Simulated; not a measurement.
## Si₁₆O: nudged elastic band (part 1 of 2)

- system: Si₁₆O (defect cell, 17 atoms in the cell)
- method: DFT r2SCAN, scalar-relativistic, plane waves, PAW, PAW set soft_1, spin-polarised

It belongs to a series of runs on one base structure; here: band between the two ends. Figures and captions count atoms from 1; the log counts them from 0 in places.

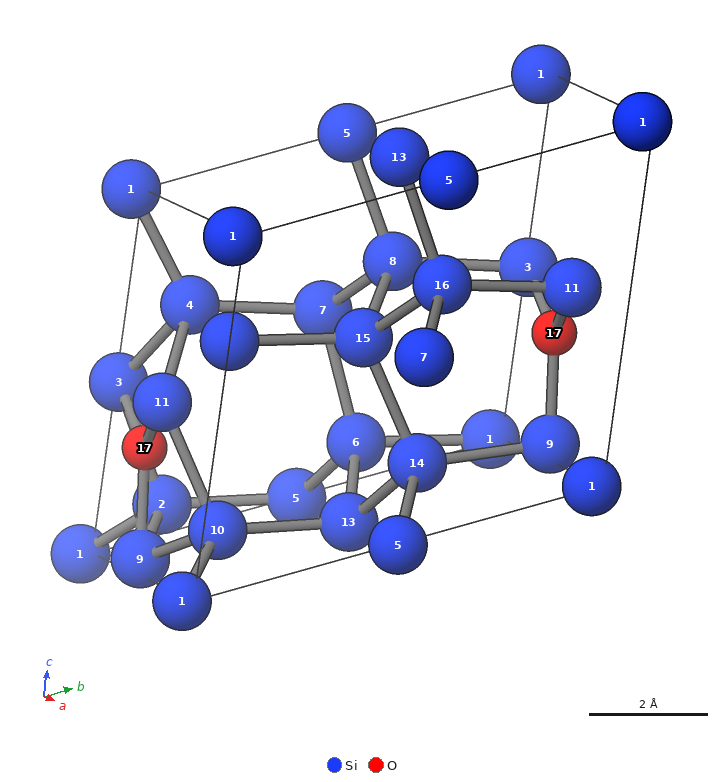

**Figure 1.** The starting structure (ball-and-stick view of the cell of the calculation, seen slightly off an axis; atoms are numbered from 1 in the order of the input). An atom can appear more than once, as a periodic image.

**The input**
```yaml
crystal:
  lattice:
    - [0.0, 5.43, 5.43]
    - [5.43, 0.0, 5.43]
    - [5.43, 5.43, 0.0]
  atoms:
    - { symbol: Si, position: [0.01089833, -0.03231871, 0.01061901] }
    - { symbol: Si, position: [0.10733151, 0.13099266, 0.10731111] }
    - { symbol: Si, position: [0.04998137, -0.00693374, 0.47862894] }
    - { symbol: Si, position: [0.10745582, 0.13117413, 0.65423356] }
    - { symbol: Si, position: [-0.00492543, 0.5006529, -0.0048943] }
    - { symbol: Si, position: [0.13528455, 0.59444002, 0.13520922] }
    - { symbol: Si, position: [-0.00485572, 0.50076041, 0.50932087] }
    - { symbol: Si, position: [0.1330145, 0.62345722, 0.62199873] }
    - { symbol: Si, position: [0.4785512, -0.00702767, 0.05025501] }
    - { symbol: Si, position: [0.65448502, 0.13109897, 0.10735839] }
    - { symbol: Si, position: [0.47870021, -0.00685933, 0.47868335] }
    - { symbol: Si, position: [0.63342304, 0.10016976, 0.63283348] }
    - { symbol: Si, position: [0.50938665, 0.5007283, -0.00486382] }
    - { symbol: Si, position: [0.62193938, 0.62332392, 0.1331987] }
    - { symbol: Si, position: [0.50938781, 0.47216643, 0.50956399] }
    - { symbol: Si, position: [0.62191828, 0.62358823, 0.62197492] }
    - { symbol: O, position: [0.33182249, 1.00481469, 0.33176612] }
magnetization:
  spin_polarized: true
basis:
  ecutwfc: 500.0
kpoints:
  mp_grid: { grid: [2, 2, 2] }
hamiltonian:
  xc: r2scan
  pseudopotentials: { kind: paw, paw: { folder: soft_1 } }
scf:
  occupations: { method: gaussian, width: 0.02 }
  lower_state_search: "off"
neb:
  images: 3
  f_tol: 0.05
  initial_path: idpp
  max_iterations: 17
  final_atoms:
    - { symbol: Si, position: [-0.00689296, -0.00637924, 0.04337785] }
    - { symbol: Si, position: [0.16271678, 0.15026112, 0.07408388] }
    - { symbol: Si, position: [0.00531794, -0.00204898, 0.54310671] }
    - { symbol: Si, position: [0.11907905, 0.12452254, 0.67301457] }
    - { symbol: Si, position: [-0.00069562, 0.51561118, -0.01149342] }
    - { symbol: Si, position: [0.12502707, 0.61969758, 0.13479767] }
    - { symbol: Si, position: [-0.00305062, 0.4979977, 0.51038785] }
    - { symbol: Si, position: [0.12548016, 0.63368943, 0.61975187] }
    - { symbol: Si, position: [0.53262776, 0.01791215, -0.05108445] }
    - { symbol: Si, position: [0.62096157, 0.13180187, 0.1222803] }
    - { symbol: Si, position: [0.49425409, 0.01046894, 0.4980589] }
    - { symbol: Si, position: [0.64736415, 0.14859807, 0.57895444] }
    - { symbol: Si, position: [0.49924345, 0.50666013, -0.00387149] }
    - { symbol: Si, position: [0.62552104, 0.64442312, 0.10613333] }
    - { symbol: Si, position: [0.50154725, 0.52296188, 0.48162751] }
    - { symbol: Si, position: [0.62280853, 0.63573779, 0.62168814] }
    - { symbol: O, position: [0.17465654, 1.08320921, 0.30839589] }
  order_check: false
```

Machine: 4 threads of Arm Neoverse V2, 24 GiB of memory available, shared host.

Launched with:
```bash
dft run input.yaml --threads 4 --pin off --max-ram 10240MiB --backend cpu --events-out ev --progress --plain --runs-dir out
```

**Output**
```
Warning: neb: disabling space-group detection — the band's intermediate images generally break the endpoint symmetry, so no spatial operation reduces the k-mesh or symmetrises the density, except that a semilocal band can use its path's symmetry ahead of convergence; time reversal is kept, so that k and −k are solved as one point where they differ and the mesh holds both, and exact exchange and, on two spinor components, a DFT+U term hold to it where the run has them: on two components no moment then forms, and a state that bears one, which a typed moment (crystal.atoms[].spin; refused beside efield: under a hybrid functional) reaches, can lie lower, under hf by electronvolts; crystal.symmetry.detect: false (a key that needs symmetry detection or time reversal refuses this as the deck is read) with time_reversal: false beside it drops time reversal too
Engine: dft, aarch64-unknown-linux-gnu
Pseudopotentials: kind: paw
Pseudopotential: Si, paw, valence charge 4, recommended cutoff 500 eV (meta_gga), [file]
Pseudopotential: O, paw, valence charge 6, recommended cutoff 500 eV (meta_gga), [file]
Functional definition: r2SCAN
  parameter k0 = 0.174
  parameter k1 = 0.065
  parameter a1 = 4.9479
  exchange = r2scan_x(k0 = k0, k1 = k1, a1 = a1)
  correlation = r2scan_c
parallel-image band execution: 3 concurrent image workers
NEB image 0
Crystal: 17 atoms, lattice volume = 320.206 Å³
Basis set: ecut = 500 eV, 8099 PW (Γ), exchange–correlation on 240×240×240 points (64 copies of the dense FFT grid, shifted against one another)
Bands: 52, of which v1, the nominal top of the filled ones, is band 35 counted from 1 (34 counted from 0)
Symmetry: 1 space group operations
k-points: 8
Non-local potential: Si, projectors of the file, l = 0: 2, l = 1: 2, l = 2: 1
Non-local potential: O, projectors of the file, l = 0: 2, l = 1: 2, l = 2: 1
PAW form: soft (Blöchl's): semilocal exchange-correlation on the pseudo side does not see the compensation charge
PAW frozen core: Si, regenerated for the run's functional (the file was generated under x = pbe(κ = 0.804, μ = 0.2195149727645171), c = pbe(β = 0.06672455060314922))
PAW frozen core: O, regenerated for the run's functional (the file was generated under x = pbe(κ = 0.804, μ = 0.2195149727645171), c = pbe(β = 0.06672455060314922))
PAW one-centre angular grid: Si, 302 points (default); XC on 160 Gauss nodes
PAW one-centre angular grid: O, 302 points (default); XC on 160 Gauss nodes
Initial density: superposition of atomic densities (chi_scale 0.1, normalization cell, long waves kept (reshape's long-wave potential 0.48 eV rms))
Initial wavefunctions: pseudopotential atomic-orbital guess
Functional: x = r2scan, c = r2scan; τ floored in thin density (d = 2e-4 eV/Å³)
SCF iter   1: F=-10766.382328 eV  HF=-10793.717623 eV  |F-HF|=2.73e1  |Δ(HF+E_count)|=         —  Δρ=4.02e-2 (↑4.02e-2 ↓4.02e-2)  dr2=3.45e1  dr2_τ=1.33e-1  dr2_m=0.00e0  M=0.000 μB ∫|m|=0.000 μB  β_m=0.30  ethr=3.10e-3  ⟨swp⟩=11.0  Hψ=2632  notcnv=0  defer=1
preconditioner: auto → Resta (q_TF=auto, 2.118 Å⁻¹)  ε∞=5.2  [insulator: Δε(μ)=0.316 eV  Ē_g=8.397 eV  σ=0.020 eV  W_gap=1.00  n_scr=58 (ndim 8)  ℏωp=17.1 eV  f_vac=0.000  D(μ)=0.00/eV (n_scr^D=0)  ε∞_Penn≈5.2]
spin=Collinear: Resta preconditioning applied to the charge; magnetization (m = ρ↑ − ρ↓) channel mixes plain (no charge-response kernel on spin).
SCF iter   2: F=-10788.519778 eV  HF=-10789.778513 eV  |F-HF|=1.26e0  |Δ(HF+E_count)|=    3.94e0  Δρ=1.94e-2 (↑1.94e-2 ↓1.94e-2)  dr2=5.29e0  dr2_τ=1.12e-1  dr2_m=0.00e0  M=0.000 μB ∫|m|=0.000 μB  β_m=0.34  ethr=3.10e-3  ⟨swp⟩=5.2  Hψ=1284  notcnv=0  defer=70
SCF iter   3: F=-10789.225420 eV  HF=-10789.612336 eV  |F-HF|=3.87e-1  |Δ(HF+E_count)|=   1.66e-1  Δρ=1.28e-2 (↑1.28e-2 ↓1.28e-2)  dr2=2.28e0  dr2_τ=7.29e-3  dr2_m=0.00e0  M=0.000 μB ∫|m|=0.000 μB  β_m=0.55  ethr=3.10e-3  ⟨swp⟩=2.0  Hψ=858  notcnv=0  defer=70
SCF iter   4: F=-10789.604733 eV  HF=-10789.607789 eV  |F-HF|=3.06e-3  |Δ(HF+E_count)|=   4.55e-3  Δρ=1.87e-3 (↑1.87e-3 ↓1.87e-3)  dr2=6.10e-2  dr2_τ=1.48e-4  dr2_m=0.00e0  M=0.000 μB ∫|m|=0.000 μB  β_m=0.73  ethr=3.10e-3  ⟨swp⟩=3.9  Hψ=751  notcnv=0  defer=70
SCF iter   5: F=-10789.615305 eV  HF=-10789.615652 eV  |F-HF|=3.47e-4  |Δ(HF+E_count)|=   7.86e-3  Δρ=4.59e-4 (↑4.59e-4 ↓4.59e-4)  dr2=3.73e-3  dr2_τ=1.51e-5  dr2_m=0.00e0  M=0.000 μB ∫|m|=0.000 μB  β_m=0.86  ethr=8.71e-5  ⟨swp⟩=3.6  Hψ=843  notcnv=0  defer=73
SCF iter   6: F=-10789.616406 eV  HF=-10789.616458 eV  |F-HF|=5.25e-5  |Δ(HF+E_count)|=   8.06e-4  Δρ=1.25e-4 (↑1.25e-4 ↓1.25e-4)  dr2=2.34e-4  dr2_τ=1.90e-6  dr2_m=0.00e0  M=0.000 μB ∫|m|=0.000 μB  β_m=0.93  ethr=5.32e-6  ⟨swp⟩=2.8  Hψ=682  notcnv=0  defer=73
SCF iter   7: F=-10789.616494 eV  HF=-10789.616495 eV  |F-HF|=5.41e-7  |Δ(HF+E_count)|=   3.68e-5  Δρ=2.16e-5 (↑2.16e-5 ↓2.16e-5)  dr2=7.51e-6  dr2_τ=5.03e-8  dr2_m=0.00e0  M=0.000 μB ∫|m|=0.000 μB  β_m=0.96  ethr=3.34e-7  ⟨swp⟩=2.0  Hψ=655  notcnv=0  defer=73
SCF iter   8: F=-10789.616618 eV  HF=-10789.616618 eV  |F-HF|=5.77e-8  |Δ(HF+E_count)|=   1.23e-4  Δρ=4.52e-6 (↑4.52e-6 ↓4.52e-6)  dr2=3.47e-7  dr2_τ=2.67e-9  dr2_m=0.00e0  M=0.000 μB ∫|m|=0.000 μB  β_m=0.98  ethr=1.07e-8  ⟨swp⟩=2.4  Hψ=583  notcnv=0  defer=73
SCF iter   9: F=-10789.616618 eV  HF=-10789.616618 eV  |F-HF|=2.66e-8  |Δ(HF+E_count)|=   8.15e-8  Δρ=1.54e-6 (↑1.54e-6 ↓1.54e-6)  dr2=4.06e-8  dr2_τ=3.89e-10  dr2_m=0.00e0  M=0.000 μB ∫|m|=0.000 μB  ethr=1.43e-10  ⟨swp⟩=4.1  Hψ=1253  notcnv=0
SCF 1 converged in 9 iterations: F = -10789.616618 eV  dr2 = 4.06e-8
  greatest PAW one-centre occupation: 0.883 electrons in one spin orbital (limit 2), on the O atom at site 16 (counted from 0), in its partial waves of l = 0
NSCF: frozen V_eff on 8 k-points
NEB image 4
Initial density: superposition of atomic densities (chi_scale 0.1, normalization cell, long waves kept (reshape's long-wave potential 0.49 eV rms))
SCF iter   1: F=-10782.007771 eV  HF=-10794.613155 eV  |F-HF|=1.26e1  |Δ(HF+E_count)|=         —  Δρ=3.16e-2 (↑3.16e-2 ↓3.16e-2)  dr2=1.96e1  dr2_τ=5.01e-2  dr2_m=0.00e0  M=0.000 μB ∫|m|=0.000 μB  β_m=0.30  ethr=3.10e-3  ⟨swp⟩=10.2  Hψ=2540  notcnv=0  defer=16
preconditioner: auto → Resta (q_TF=auto, 2.118 Å⁻¹)  ε∞=5.0  [insulator: Δε(μ)=0.143 eV  Ē_g=8.505 eV  σ=0.020 eV  W_gap=1.00  n_scr=58 (ndim 8)  ℏωp=17.1 eV  f_vac=0.000  D(μ)=0.00/eV (n_scr^D=0)  ε∞_Penn≈5.0]
spin=Collinear: Resta preconditioning applied to the charge; magnetization (m = ρ↑ − ρ↓) channel mixes plain (no charge-response kernel on spin).
SCF iter   2: F=-10790.923076 eV  HF=-10792.632104 eV  |F-HF|=1.71e0  |Δ(HF+E_count)|=    1.98e0  Δρ=1.97e-2 (↑1.97e-2 ↓1.97e-2)  dr2=6.12e0  dr2_τ=3.40e-2  dr2_m=0.00e0  M=0.000 μB ∫|m|=0.000 μB  β_m=0.44  ethr=3.10e-3  ⟨swp⟩=3.5  Hψ=913  notcnv=0  defer=80
SCF iter   3: F=-10791.795552 eV  HF=-10792.358151 eV  |F-HF|=5.63e-1  |Δ(HF+E_count)|=   2.74e-1  Δρ=1.04e-2 (↑1.04e-2 ↓1.04e-2)  dr2=1.77e0  dr2_τ=2.10e-2  dr2_m=0.00e0  M=0.000 μB ∫|m|=0.000 μB  β_m=0.52  ethr=3.10e-3  ⟨swp⟩=2.9  Hψ=841  notcnv=0  defer=80
SCF iter   4: F=-10792.240918 eV  HF=-10792.256489 eV  |F-HF|=1.56e-2  |Δ(HF+E_count)|=   1.02e-1  Δρ=1.95e-3 (↑1.95e-3 ↓1.95e-3)  dr2=6.89e-2  dr2_τ=2.35e-4  dr2_m=0.00e0  M=0.000 μB ∫|m|=0.000 μB  β_m=0.74  ethr=2.53e-3  ⟨swp⟩=3.1  Hψ=641  notcnv=0  defer=80
SCF iter   5: F=-10792.260251 eV  HF=-10792.259442 eV  |F-HF|=8.09e-4  |Δ(HF+E_count)|=   2.95e-3  Δρ=5.28e-4 (↑5.28e-4 ↓5.28e-4)  dr2=3.67e-3  dr2_τ=3.33e-5  dr2_m=0.00e0  M=0.000 μB ∫|m|=0.000 μB  β_m=0.87  ethr=9.84e-5  ⟨swp⟩=3.2  Hψ=842  notcnv=0  defer=80
SCF iter   6: F=-10792.260641 eV  HF=-10792.260712 eV  |F-HF|=7.09e-5  |Δ(HF+E_count)|=   1.27e-3  Δρ=1.34e-4 (↑1.34e-4 ↓1.34e-4)  dr2=2.33e-4  dr2_τ=2.37e-6  dr2_m=0.00e0  M=0.000 μB ∫|m|=0.000 μB  β_m=0.93  ethr=5.24e-6  ⟨swp⟩=2.6  Hψ=637  notcnv=0  defer=80
SCF iter   7: F=-10792.260728 eV  HF=-10792.260734 eV  |F-HF|=5.54e-6  |Δ(HF+E_count)|=   2.18e-5  Δρ=2.45e-5 (↑2.45e-5 ↓2.45e-5)  dr2=1.10e-5  dr2_τ=7.78e-8  dr2_m=0.00e0  M=0.000 μB ∫|m|=0.000 μB  β_m=0.97  ethr=3.32e-7  ⟨swp⟩=2.0  Hψ=625  notcnv=0  defer=80
SCF iter   8: F=-10792.260858 eV  HF=-10792.260858 eV  |F-HF|=6.46e-8  |Δ(HF+E_count)|=   1.24e-4  Δρ=4.71e-6 (↑4.71e-6 ↓4.71e-6)  dr2=3.98e-7  dr2_τ=1.46e-9  dr2_m=0.00e0  M=0.000 μB ∫|m|=0.000 μB  β_m=0.98  ethr=1.57e-8  ⟨swp⟩=2.0  Hψ=625  notcnv=0  defer=80
SCF iter   9: F=-10792.260858 eV  HF=-10792.260858 eV  |F-HF|=2.75e-9  |Δ(HF+E_count)|=   8.36e-8  Δρ=9.71e-7 (↑9.71e-7 ↓9.71e-7)  dr2=1.84e-8  dr2_τ=6.22e-11  dr2_m=0.00e0  M=0.000 μB ∫|m|=0.000 μB  ethr=1.43e-10  ⟨swp⟩=5.0  Hψ=1335  notcnv=0
SCF 2 converged in 9 iterations: F = -10792.260858 eV  dr2 = 1.84e-8
  greatest PAW one-centre occupation: 0.878 electrons in one spin orbital (limit 2), on the O atom at site 16 (counted from 0), in its partial waves of l = 0
NSCF: frozen V_eff on 8 k-points
NEB end point (image 0): max|allowed force component| = 1.728e-2 eV/Å (the criterion of neb.relax_end_points is 1.000e-2)
[...]
NEB end point (image 4): max|allowed force component| = 2.333e-2 eV/Å (the criterion of neb.relax_end_points is 1.000e-2)
NEB image 1
preconditioner: auto → Resta (q_TF=auto, 2.118 Å⁻¹)  ε∞=5.2  [insulator: Δε(μ)=0.098 eV  Ē_g=8.397 eV  σ=0.020 eV  W_gap=1.00  n_scr=58 (ndim 8)  ℏωp=17.1 eV  f_vac=0.000  D(μ)=0.04/eV (n_scr^D=0)  ε∞_Penn≈5.2]
spin=Collinear: Resta preconditioning applied to the charge; magnetization (m = ρ↑ − ρ↓) channel mixes plain (no charge-response kernel on spin).
  greatest PAW one-centre occupation: 0.884 electrons in one spin orbital (limit 2), on the O atom at site 16 (counted from 0), in its partial waves of l = 0
NEB image 2
preconditioner: auto → Resta (q_TF=auto, 2.118 Å⁻¹)  ε∞=5.1  [insulator: Δε(μ)=0.074 eV  Ē_g=8.433 eV  σ=0.020 eV  W_gap=0.99  n_scr=58 (ndim 8)  ℏωp=17.1 eV  f_vac=0.000  D(μ)=0.48/eV (n_scr^D=0)  ε∞_Penn≈5.1]
spin=Collinear: Resta preconditioning applied to the charge; magnetization (m = ρ↑ − ρ↓) channel mixes plain (no charge-response kernel on spin).
NEB image 3
preconditioner: auto → Resta (q_TF=auto, 2.118 Å⁻¹)  ε∞=5.1  [insulator: Δε(μ)=0.090 eV  Ē_g=8.471 eV  σ=0.020 eV  W_gap=1.00  n_scr=58 (ndim 8)  ℏωp=17.1 eV  f_vac=0.000  D(μ)=0.09/eV (n_scr^D=0)  ε∞_Penn≈5.1]
spin=Collinear: Resta preconditioning applied to the charge; magnetization (m = ρ↑ − ρ↓) channel mixes plain (no charge-response kernel on spin).
  greatest PAW one-centre occupation: 0.880 electrons in one spin orbital (limit 2), on the O atom at site 16 (counted from 0), in its partial waves of l = 0
NEB iter   1: max|band force component| = 1.929e0 eV/Å  barrier→ = 0.1778 eV  barrier← = 2.8220 eV  Δτ_max = 0.1381 Å  (45 SCF iters)
  M     (μB):  +0.0000  +0.0000  +0.0000  +0.0000  +0.0000
  M_abs (μB):   0.0000   0.0000   0.0000   0.0000   0.0000
NEB image 1
Initial density: handed on by an earlier stage of this run
Initial wavefunctions: those handed on with the density
preconditioner: auto → Resta (q_TF=auto, 2.118 Å⁻¹)  ε∞=5.1  [insulator: Δε(μ)=0.157 eV  Ē_g=8.472 eV  σ=0.020 eV  W_gap=1.00  n_scr=58 (ndim 8)  ℏωp=17.1 eV  f_vac=0.000  D(μ)=0.00/eV (n_scr^D=0)  ε∞_Penn≈5.1]
spin=Collinear: Resta preconditioning applied to the charge; magnetization (m = ρ↑ − ρ↓) channel mixes plain (no charge-response kernel on spin).
  greatest PAW one-centre occupation: 0.885 electrons in one spin orbital (limit 2), on the O atom at site 16 (counted from 0), in its partial waves of l = 0
NEB image 2
preconditioner: auto → Resta (q_TF=auto, 2.118 Å⁻¹)  ε∞=5.0  [insulator: Δε(μ)=0.681 eV  Ē_g=8.518 eV  σ=0.020 eV  W_gap=1.00  n_scr=58 (ndim 8)  ℏωp=17.1 eV  f_vac=0.000  D(μ)=0.00/eV (n_scr^D=0)  ε∞_Penn≈5.0]
spin=Collinear: Resta preconditioning applied to the charge; magnetization (m = ρ↑ − ρ↓) channel mixes plain (no charge-response kernel on spin).
NEB image 3
preconditioner: auto → Resta (q_TF=auto, 2.118 Å⁻¹)  ε∞=5.0  [insulator: Δε(μ)=0.722 eV  Ē_g=8.586 eV  σ=0.020 eV  W_gap=1.00  n_scr=58 (ndim 8)  ℏωp=17.1 eV  f_vac=0.000  D(μ)=0.00/eV (n_scr^D=0)  ε∞_Penn≈5.0]
spin=Collinear: Resta preconditioning applied to the charge; magnetization (m = ρ↑ − ρ↓) channel mixes plain (no charge-response kernel on spin).
  greatest PAW one-centre occupation: 0.879 electrons in one spin orbital (limit 2), on the O atom at site 16 (counted from 0), in its partial waves of l = 0
NEB iter   2: max|band force component| = 1.430e0 eV/Å  barrier→ = 0.0557 eV  barrier← = 2.6999 eV  Δτ_max = 0.0981 Å  (25 SCF iters)
[... from here on the SCF iterations and repeated set-up lines of each step are left out, up to the last step ...]
NEB image 1
NEB image 2
NEB image 3
NEB iter   3: max|band force component| = 4.521e-1 eV/Å  barrier→ = 0.0081 eV  barrier← = 2.6524 eV  CI = image 1  Δτ_max = 0.1106 Å  (22 SCF iters)
NEB image 1
NEB image 2
NEB image 3
NEB iter   4: max|band force component| = 4.138e-1 eV/Å  barrier→ = -0.0142 eV  barrier← = 2.6301 eV  CI = image 1  Δτ_max = 0.0629 Å  (22 SCF iters)
NEB image 1
NEB image 2
NEB image 3
NEB iter   5: max|band force component| = 1.858e-1 eV/Å  barrier→ = -0.0277 eV  barrier← = 2.6165 eV  CI = image 1  Δτ_max = 0.1317 Å  (21 SCF iters)
NEB image 1
NEB image 2
NEB image 3
NEB iter   6: max|band force component| = 3.162e-1 eV/Å  barrier→ = 0.0148 eV  barrier← = 2.6590 eV  CI = image 1  Δτ_max = 0.0666 Å  (21 SCF iters)
NEB image 1
NEB image 2
NEB image 3
NEB iter   7: max|band force component| = 2.158e-1 eV/Å  barrier→ = 0.0174 eV  barrier← = 2.6617 eV  CI = image 1  Δτ_max = 0.0552 Å  (21 SCF iters)
NEB image 1
NEB image 2
NEB image 3
NEB iter   8: max|band force component| = 9.598e-2 eV/Å  barrier→ = 0.0265 eV  barrier← = 2.6707 eV  CI = image 1  Δτ_max = 0.0513 Å  (21 SCF iters)
NEB image 1
NEB image 2
NEB image 3
NEB iter   9: max|band force component| = 1.162e-1 eV/Å  barrier→ = 0.0273 eV  barrier← = 2.6715 eV  CI = image 1  Δτ_max = 0.0213 Å  (21 SCF iters)
  M     (μB):  +0.0000  +0.0000  +0.0000  +0.0000  +0.0000
  M_abs (μB):   0.0000   0.0000   0.0000   0.0000   0.0000
NEB image 1
preconditioner: auto → Kerker (q_TF=auto, 2.118 Å⁻¹)  [metal: Δε(μ)=0.006 eV  Ē_g=8.498 eV  σ=0.020 eV  W_gap=0.18  n_scr=58 (ndim 8)  ℏωp=17.1 eV  f_vac=0.000  D(μ)=13.75/eV (n_scr^D=112)]
spin=Collinear: Kerker preconditioning applied to the charge; magnetization (m = ρ↑ − ρ↓) channel mixes plain (no charge-response kernel on spin).
NEB image 2
preconditioner: auto → Resta (q_TF=auto, 2.118 Å⁻¹)  ε∞=5.0  [insulator: Δε(μ)=0.424 eV  Ē_g=8.534 eV  σ=0.020 eV  W_gap=1.00  n_scr=58 (ndim 8)  ℏωp=17.1 eV  f_vac=0.000  D(μ)=0.00/eV (n_scr^D=0)  ε∞_Penn≈5.0]
spin=Collinear: Resta preconditioning applied to the charge; magnetization (m = ρ↑ − ρ↓) channel mixes plain (no charge-response kernel on spin).
NEB image 3
preconditioner: auto → Resta (q_TF=auto, 2.118 Å⁻¹)  ε∞=4.9  [insulator: Δε(μ)=0.755 eV  Ē_g=8.618 eV  σ=0.020 eV  W_gap=1.00  n_scr=58 (ndim 8)  ℏωp=17.1 eV  f_vac=0.000  D(μ)=0.00/eV (n_scr^D=0)  ε∞_Penn≈4.9]
spin=Collinear: Resta preconditioning applied to the charge; magnetization (m = ρ↑ − ρ↓) channel mixes plain (no charge-response kernel on spin).
NEB image 2
NSCF: frozen V_eff on 8 k-points
NEB image 3
NSCF: frozen V_eff on 8 k-points
NEB image 1
NSCF: frozen V_eff on 8 k-points
the band table was solved once a step of the walk had ended and its energy, with any forces and stress, was formed, with the checks that follow a solve (2363 applications of the Hamiltonian). They found nothing against the state; the energy, forces and stress were not computed again (output.eigenvalues in the input reference)
NEB iter  10: max|band force component| = 3.321e-2 eV/Å  barrier→ = 0.0266 eV  barrier← = 2.6709 eV  CI = image 1  Δτ_max = 0.0000 Å  (19 SCF iters)
  M     (μB):  +0.0000  +0.0000  +0.0000  +0.0000  +0.0000
  M_abs (μB):   0.0000   0.0000   0.0000   0.0000   0.0000
```

The r2SCAN path search behind this (17 atoms in its input) took 7.3 min of wall time on 4 threads of Arm Neoverse V2. The machine was shared with other jobs. The program was a development build.
